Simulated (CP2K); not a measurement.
# C3H11NSi (SMILES CCCN[SiH3]), step by step

Wanted: a structure relaxation (GFN1-xTB), then a structure relaxation of C3H11NSi. 

The calculation is run with CP2K 2026.2.

1 further run of the same task is left out (set aside as unsound or not needed).

## 1. The system as given

The species is C3H11NSi (16 atoms), meant as a singlet with charge 0. SMILES: `CCCN[SiH3]`. The shape is that of a GFN2-xTB optimisation. This is one conformer, not always the lowest. The run starts from this shape.

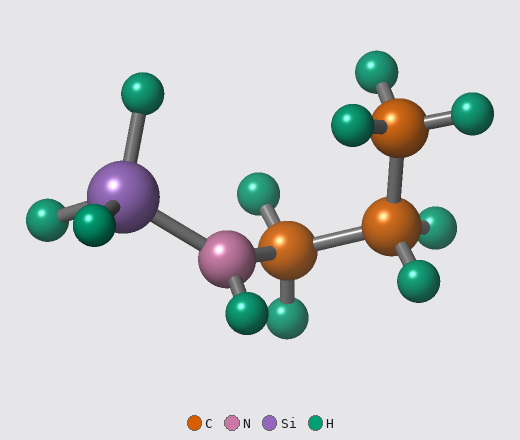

Viewed from a chosen angle; carbon orange, nitrogen pink, silicon purple, hydrogen teal.

## 2. A structure relaxation at GFN1-xTB (run 1)

qs.inp reads:

```
&FORCE_EVAL
  METHOD Quickstep
  &DFT
    &QS
      METHOD XTB
      EPS_DEFAULT 1.0E-10
      &XTB
        GFN_TYPE 1
        CHECK_ATOMIC_CHARGES F
      &END
    &END
    &POISSON
      PERIODIC NONE
      POISSON_SOLVER ANALYTIC
    &END
    &SCF
      SCF_GUESS ATOMIC
      EPS_SCF 1.0E-07
      MAX_SCF 150
      ADDED_MOS 4
      &DIAGONALIZATION
        ALGORITHM STANDARD
      &END
      &MIXING
        METHOD BROYDEN_MIXING
        ALPHA 0.4
        NBUFFER 8
      &END
      &SMEAR ON
        METHOD FERMI_DIRAC
        ELECTRONIC_TEMPERATURE [K] 300
      &END
    &END
    &PRINT
      &MOMENTS
        PERIODIC F
        REFERENCE COM
        MAX_MOMENT 1
      &END
      &MULLIKEN OFF
      &END
      &HIRSHFELD OFF
      &END
    &END
  &END
  &SUBSYS
    &CELL
      ABC 16.9 17.3 15.1
      PERIODIC NONE
    &END
    &COORD
      UNIT bohr
      C      0.9460536     3.3948930    -0.7713862
      C      2.7340936     1.2048516    -0.2354977
      C      1.4026492    -1.3523447    -0.5022892
      N     -0.5753838    -1.6735604     1.3369812
      Si    -3.6668624    -2.3632726     0.6981593
      H     -0.6885028     3.2875187     0.4683119
      H      1.8901986     5.1951028    -0.4677072
      H      0.2888257     3.3220440    -2.7174262
      H      3.4773984     1.3727349     1.6842373
      H      4.3308743     1.2637921    -1.5409016
      H      0.5557118    -1.4922222    -2.3777668
      H      2.8109298    -2.8715711    -0.3272061
      H      0.0811070    -1.6845208     3.1222433
      H     -3.9900055    -4.8645897    -0.4737543
      H     -4.6831004    -0.4704473    -1.0559790
      H     -4.9139493    -2.2684083     3.1599433
    &END
    &TOPOLOGY
      &CENTER_COORDINATES
      &END
    &END
  &END
&END
&MOTION
  &GEO_OPT
    OPTIMIZER LBFGS
    MAX_ITER 100
    MAX_FORCE 4.5E-04
    RMS_FORCE 3.0E-04
  &END
  &PRINT
    &TRAJECTORY
      &EACH
        GEO_OPT 1
      &END
    &END
    &FORCES ON
      &EACH
        GEO_OPT 1
      &END
    &END
    &RESTART OFF
    &END
    &RESTART_HISTORY OFF
    &END
  &END
&END
&GLOBAL
  PROJECT qs
  RUN_TYPE GEO_OPT
  PRINT_LEVEL LOW
&END
```

Run with:

```console
$ OMP_NUM_THREADS=1 cp2k.psmp -i qs.inp > qs.out 2>&1
```

The log of the run:

```text
CP2K| version string:                                       CP2K version 2026.2
 CP2K| Input file name                                                    qs.inp

 GLOBAL| Basis set file name                                           BASIS_SET
 GLOBAL| Potential file name                                           POTENTIAL
 GLOBAL| Coordinate file name                                      __STD_INPUT__
 GLOBAL| Method name                                                        CP2K
 GLOBAL| Project name                                                         qs
 GLOBAL| Run type                                                        GEO_OPT
 GLOBAL| FFT library                                                       FFTW3
 GLOBAL| Diagonalization library                                       ScaLAPACK
 GLOBAL| Global print level                                                  LOW
 GLOBAL| Total number of message passing processes                             1
 GLOBAL| Number of threads for this process                                    1
 GLOBAL| CPU model name                                                  UNKNOWN

 GENERATE|  Preliminary Number of Bonds generated:                             0
 GENERATE|  Achieved consistency in connectivity generation.

 TOTAL NUMBERS AND MAXIMUM NUMBERS

  Total number of            - Atomic kinds:                                   4
                             - Atoms:                                         16
                             - Shell sets:                                    33
                             - Shells:                                        33
                             - Primitive Cartesian functions:                242
                             - Cartesian basis functions:                     48
                             - Spherical basis functions:                     47

  Maximum angular momentum of the orbital basis functions:                     2

 SCF PARAMETERS         Density guess:                                    ATOMIC
                        --------------------------------------------------------
                        max_scf:                                             150
                        max_scf_history:                                       0
                        max_diis:                                              4
                        --------------------------------------------------------
                        eps_scf:                                        1.00E-07
                        eps_scf_history:                                0.00E+00
                        eps_diis:                                       1.00E-01
                        eps_eigval:                                     1.00E-05
                        --------------------------------------------------------
                        level_shift [a.u.]:                             0.000000
                        added MOs                                         4    0
                        --------------------------------------------------------
                        Mixing method:                            BROYDEN_MIXING
                                                charge density mixing in g-space
                        --------------------------------------------------------
                        Smear method:                                FERMI_DIRAC
                        Electronic temperature [K]:                        300.0
                        Electronic temperature [a.u.]:                  9.50E-04
                        Accuracy threshold:                             1.00E-10
                        --------------------------------------------------------
                        No outer SCF

 *******************************************************************************
 ***                     STARTING GEOMETRY OPTIMIZATION                      ***
 ***                                 L-BFGS                                  ***
 *******************************************************************************

 L-BFGS| RUNNING THE L-BFGS-B CODE
 L-BFGS| Machine precision = 2.220D-16

 L-BFGS| N =           48    M =            5
 L-BFGS| This problem is unconstrained.

 L-BFGS| At X0         0 variables are exactly at the bounds

 --------------------------
 OPTIMIZATION STEP:      1
 --------------------------

 Extrapolation method: initial_guess

 Number of electrons:                                                         32
 Number of occupied orbitals:                                                 16
 Number of molecular orbitals:                                                20

 Number of orbital functions:                                                 47
 Number of independent orbital functions:                                     47

 SCF WAVEFUNCTION OPTIMIZATION

[... 84 lines left out ...]
  Repulsive potential energy:                                   0.21336221131450
[... 11 lines left out ...]
 TB_DIPOLE| Ref. Point [Bohr]      15.68979617      15.62023573      14.26675529
[... 69 lines left out ...]
  DFTB3 3rd order energy:                                       0.00039329454390
[... 11 lines left out ...]
 TB_DIPOLE| Moment [Debye]          2.33846409       0.91161304      -0.52064497
[... 94 lines left out ...]
  Electronic entropic energy:                                  -0.00000000000000
[... 18 lines left out ...]
 OPT| Total energy [hartree]                                      -17.3777535603
[... 37 lines left out ...]
  Step     Update method      Time    Convergence         Total energy    Change
[... 61 lines left out ...]
  Total energy:                                               -17.37800518440928
[... 22 lines left out ...]
 OPT| Maximum step size is converged                                          NO
[... 79 lines left out ...]
  Core Hamiltonian energy:                                    -17.60097361818419
[... 11 lines left out ...]
 TB_DIPOLE| Dipole type                                             non-periodic
[... 23 lines left out ...]
 OPT| RMS step size is converged                                              NO
[... 61 lines left out ...]
  Electronic energy:                                            0.01741955346812
[... 11 lines left out ...]
 TB_DIPOLE| Moment [a.u.]           0.45644709       0.10260557       0.05348858
[... 25 lines left out ...]
 OPT| Maximum gradient is converged                                           NO
[... 63 lines left out ...]
  Dispersion energy:                                           -0.00578503128395
[... 11 lines left out ...]
 TB_DIPOLE| Derivative [a.u.]       0.00000000       0.00000000       0.00000000
[... 27 lines left out ...]
 OPT| RMS gradient is converged                                               NO
[... 56 lines left out ...]
  Fermi energy:                                                -0.21620401509888
[... 23 lines left out ...]
 OPT| Convergence limit for maximum step size                       0.0030000000
[... 64 lines left out ...]
  *** SCF run converged in    30 steps ***
[... 11 lines left out ...]
  Total energy (extrapolated to T->0):                        -17.37832420646025
[... 24 lines left out ...]
 OPT| Convergence limit for RMS step size                           0.0015000000
[... 56 lines left out ...]
  Repulsive potential energy:                                   0.21035411612489
[... 11 lines left out ...]
 TB_DIPOLE| Ref. Point [Bohr]      15.67744765      15.61252228      14.26989953
[... 25 lines left out ...]
 OPT| Convergence limit for maximum gradient                        0.0004500000
[... 54 lines left out ...]
  DFTB3 3rd order energy:                                       0.00100930607218
[... 11 lines left out ...]
 TB_DIPOLE| Moment [Debye]          1.23496033       0.31584239       0.13334280
[... 27 lines left out ...]
 OPT| Convergence limit for RMS gradient                            0.0003000000
[... 57 lines left out ...]
  Electronic entropic energy:                                  -0.00000000000000
[... 18 lines left out ...]
 OPT| Total energy [hartree]                                      -17.3783685016
[... 37 lines left out ...]
  Step     Update method      Time    Convergence         Total energy    Change
[... 37 lines left out ...]
  Total energy:                                               -17.37837510995644
[... 22 lines left out ...]
 OPT| Maximum step size is converged                                          NO
[... 61 lines left out ...]
  Core Hamiltonian energy:                                    -17.60094328671006
[... 11 lines left out ...]
 TB_DIPOLE| Dipole type                                             non-periodic
[... 23 lines left out ...]
 OPT| RMS step size is converged                                              NO
[... 53 lines left out ...]
  Electronic energy:                                            0.01745295126840
[... 11 lines left out ...]
 TB_DIPOLE| Moment [a.u.]           0.48406244       0.12543912       0.05323097
[... 25 lines left out ...]
 OPT| Maximum gradient is converged                                           NO
[... 53 lines left out ...]
  Dispersion energy:                                           -0.00578512309746
[... 11 lines left out ...]
 TB_DIPOLE| Derivative [a.u.]       0.00000000       0.00000000       0.00000000
[... 27 lines left out ...]
 OPT| RMS gradient is converged                                              YES
[... 3 lines left out ...]
 *******************************************************************************
 ***                    GEOMETRY OPTIMIZATION COMPLETED                      ***
 *******************************************************************************

 write_final_structure: Optimization converged, writing XYZ file gladly:
  qs-FINAL-1_14.xyz

 write_final_structure: Optimization converged, writing CIF file gladly:
  qs-FINAL-1_14.cif

 write_final_structure: Done!

                    Reevaluating energy at the minimum

 Extrapolation method: ASPC

 Number of electrons:                                                         32
 Number of occupied orbitals:                                                 16
 Number of molecular orbitals:                                                20

 Number of orbital functions:                                                 47
 Number of independent orbital functions:                                     47

 SCF WAVEFUNCTION OPTIMIZATION

  Step     Update method      Time    Convergence         Total energy    Change
  ------------------------------------------------------------------------------
     1 NoMix/Diag. 0.40E+00    0.0     0.00194373       -17.3783831651 -1.74E+01
     2 Mixing/Diag.0.40E+00    0.0     0.30225379       -17.3804207823 -2.04E-03
     3 Broy./Diag. 0.40E+00    0.0     0.29579204       -17.3869202305 -6.50E-03
     4 Broy./Diag. 0.40E+00    0.0     0.00299875       -17.3805976606  6.32E-03
     5 Broy./Diag. 0.40E+00    0.0     0.00081131       -17.3799773251  6.20E-04
     6 Broy./Diag. 0.40E+00    0.0     0.00597190       -17.3795129855  4.64E-04
     7 Broy./Diag. 0.40E+00    0.0     0.00034729       -17.3784885540  1.02E-03
     8 Broy./Diag. 0.40E+00    0.0     0.00121989       -17.3783848911  1.04E-04
     9 Broy./Diag. 0.40E+00    0.0     0.00001654       -17.3783809098  3.98E-06
    10 Broy./Diag. 0.40E+00    0.0     0.00022462       -17.3783734142  7.50E-06
    11 Broy./Diag. 0.40E+00    0.0     0.00000269       -17.3783986825 -2.53E-05
    12 Broy./Diag. 0.40E+00    0.0     0.00006869       -17.3783949078  3.77E-06
    13 Broy./Diag. 0.40E+00    0.0     0.00001557       -17.3783926005  2.31E-06
    14 Broy./Diag. 0.40E+00    0.0     0.00001918       -17.3783937976 -1.20E-06
    15 Broy./Diag. 0.40E+00    0.0     0.00003226       -17.3783931458  6.52E-07
    16 Broy./Diag. 0.40E+00    0.0     0.00001694       -17.3783869011  6.24E-06
    17 Broy./Diag. 0.40E+00    0.0     0.00003158       -17.3783862440  6.57E-07
    18 Broy./Diag. 0.40E+00    0.0     0.00000230       -17.3783906383 -4.39E-06
    19 Broy./Diag. 0.40E+00    0.0     0.00000795       -17.3783915188 -8.80E-07
    20 Broy./Diag. 0.40E+00    0.0     0.00000245       -17.3783918437 -3.25E-07
    21 Broy./Diag. 0.40E+00    0.0     0.00000198       -17.3783924299 -5.86E-07
    22 Broy./Diag. 0.40E+00    0.0     0.00000144       -17.3783926173 -1.87E-07
    23 Broy./Diag. 0.40E+00    0.0     0.00000054       -17.3783925978  1.96E-08
    24 Broy./Diag. 0.40E+00    0.0     0.00000040       -17.3783926127 -1.49E-08
    25 Broy./Diag. 0.40E+00    0.0     0.00000015       -17.3783926745 -6.18E-08
    26 Broy./Diag. 0.40E+00    0.0     0.00000053       -17.3783926525  2.20E-08
    27 Broy./Diag. 0.40E+00    0.0     0.00000016       -17.3783925804  7.21E-08
    28 Broy./Diag. 0.40E+00    0.0     0.00000009       -17.3783925976 -1.72E-08

  *** SCF run converged in    28 steps ***

  Core Hamiltonian energy:                                    -17.60119237861850
  Repulsive potential energy:                                   0.21012594429117
  Electronic energy:                                            0.01745161134902
  DFTB3 3rd order energy:                                       0.00100734851710
  Dispersion energy:                                           -0.00578512309746
  Correction for halogen bonding:                               0.00000000000000
  Electronic entropic energy:                                  -0.00000000000000
  Fermi energy:                                                -0.21517689960759

  Total energy:                                               -17.37839259755865
  Total energy (extrapolated to T->0):                        -17.37839259755865

 TB_DIPOLE| Dipole type                                             non-periodic
 TB_DIPOLE| Ref. Point [Bohr]      15.67800236      15.61004245      14.26811688
 TB_DIPOLE| Moment [a.u.]           0.48346254       0.12626919       0.05331567
 TB_DIPOLE| Moment [Debye]          1.22883910       0.32094425       0.13551491
 TB_DIPOLE| Derivative [a.u.]       0.00000000       0.00000000       0.00000000

 ENERGY| Total FORCE_EVAL ( QS ) energy [hartree]            -17.378392597558655

 MEMORY| Estimated peak process memory [MiB]                                 154

 -------------------------------------------------------------------------------
 -                                                                             -
 -                                T I M I N G                                  -
 -                                                                             -
 -------------------------------------------------------------------------------
 SUBROUTINE                       CALLS  ASD         SELF TIME        TOTAL TIME
                                MAXIMUM       AVERAGE  MAXIMUM  AVERAGE  MAXIMUM
 CP2K                                 1  1.0    0.005    0.005    1.016    1.016
 cp_geo_opt                           1  2.0    0.000    0.000    0.958    0.958
 geoopt_lbfgs                         1  3.0    0.000    0.000    0.958    0.958
 cp_eval_at                          17  4.9    0.002    0.002    0.953    0.953
 cp_opt_gopt_step                    14  4.0    0.002    0.002    0.913    0.913
 qs_forces                           16  6.0    0.001    0.001    0.907    0.907
 qs_energies                         17  6.9    0.001    0.001    0.902    0.902
 scf_env_do_scf                      17  7.9    0.001    0.001    0.801    0.801
 scf_env_do_scf_inner_loop          589  8.9    0.025    0.025    0.800    0.800
 qs_scf_new_mos                     589  9.9    0.004    0.004    0.593    0.593
 cp_dbcsr_plus_fm_fm_t              622 11.9    0.005    0.005    0.331    0.331
 calculate_dm_sparse                606 10.9    0.002    0.002    0.326    0.326
 dbcsr_multiply_generic             692 12.9    0.017    0.017    0.270    0.270
 eigensolver                        590 10.9    0.022    0.022    0.176    0.176
 qs_ks_update_qs_env                589  9.9    0.002    0.002    0.136    0.136
 -------------------------------------------------------------------------------

 -------------------------------------------------------------------------------
```

Wall time 1.2 s (1 thread of Arm Neoverse V2, shared host).

The path in brief:

| step | energy from the first frame kept (eV) | largest force (eV/Å) |
| --- | --- | --- |
| 1 | 0.0000 | 0.5565 |
| 2 | -0.0068 | 0.1948 |
| 3 | -0.0091 | 0.1401 |
| 4 | -0.0109 | 0.1212 |
| 5 | -0.0131 | 0.2233 |
| 6 | -0.0148 | 0.1242 |
| 7 | -0.0155 | 0.0729 |
| 8 | -0.0160 | 0.0609 |
| 9 | -0.0164 | 0.0499 |
| 10 | -0.0167 | 0.0399 |
| 11 | -0.0169 | 0.0255 |
| 12 | -0.0171 | 0.0336 |
| 13 | -0.0172 | 0.0577 |
| 14 | -0.0174 | 0.0234 |
| 15 | -0.0174 | 0.0234 |

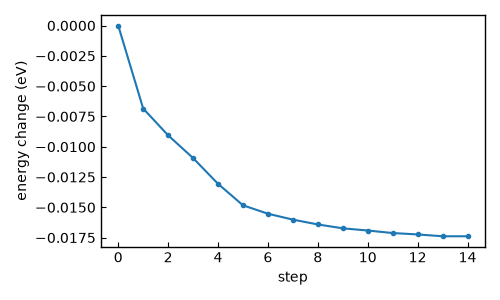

Energy along the run.

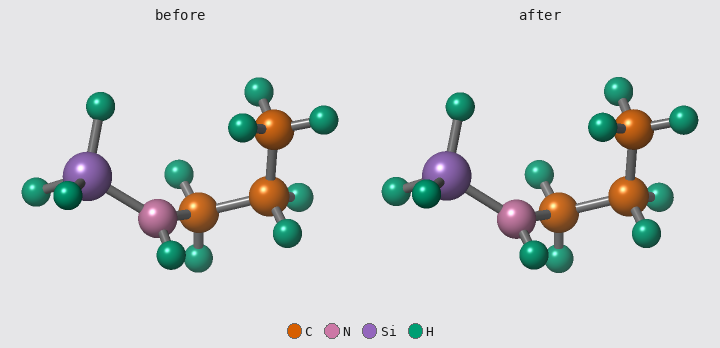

Before and after, at one scale.

After the run. Bond lengths: C1–C2 1.527 Å, C2–C3 1.531 Å, C3–N4 1.474 Å, N4–Si5 1.717 Å, C1–H6 1.091 Å, C1–H7 1.090 Å, C1–H8 1.091 Å, C2–H9 1.095 Å, C2–H10 1.095 Å, C3–H11 1.097 Å, C3–H12 1.097 Å, N4–H13 1.013 Å, Si5–H14 1.452 Å, Si5–H15 1.449 Å, Si5–H16 1.445 Å. Some angles: C1–C2–C3 112.3°, C2–C3–N4 111.2°, C3–N4–Si5 126.1°, C1–C2–H9 109.6°, C1–C2–H10 109.5°, C3–C2–H9 109.1°, C3–C2–H10 108.4°, C2–C1–H6 110.4°, C2–C1–H7 110.2°, C2–C1–H8 110.5°.

(Part 1 of 2 ends here.)
